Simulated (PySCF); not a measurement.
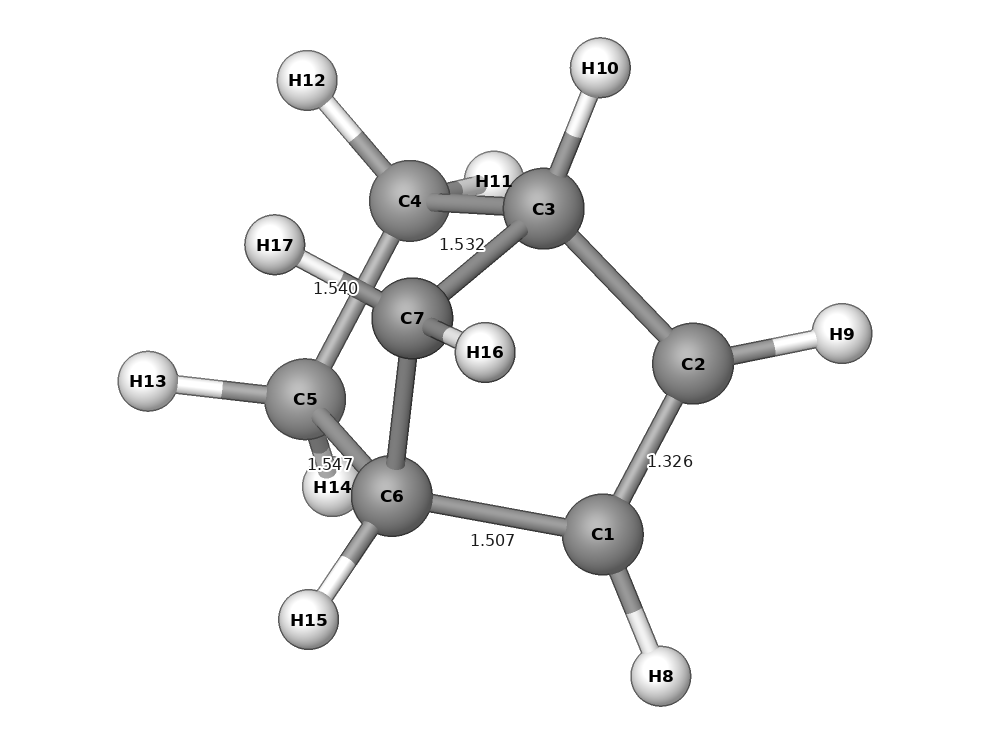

The numbers beside the sticks are distances in Å. Sticks don't show bond order. Computed geometry: GFN2-xTB optimisation. No frequency run is at hand to confirm it as a minimum.

### Assign a bond order to each marked bond.

C1–C2 double; C1–C6 single; C3–C7 single; C4–C5 single; C5–C6 single.

### Give the structure as SMILES.

C1=C[C@H]2CC[C@@H]1C2

Run time: the TDDFT wB97X-D/def2-SVPD run behind this (17 atoms in its input) took 47 s of wall time on one thread (processor not recorded).
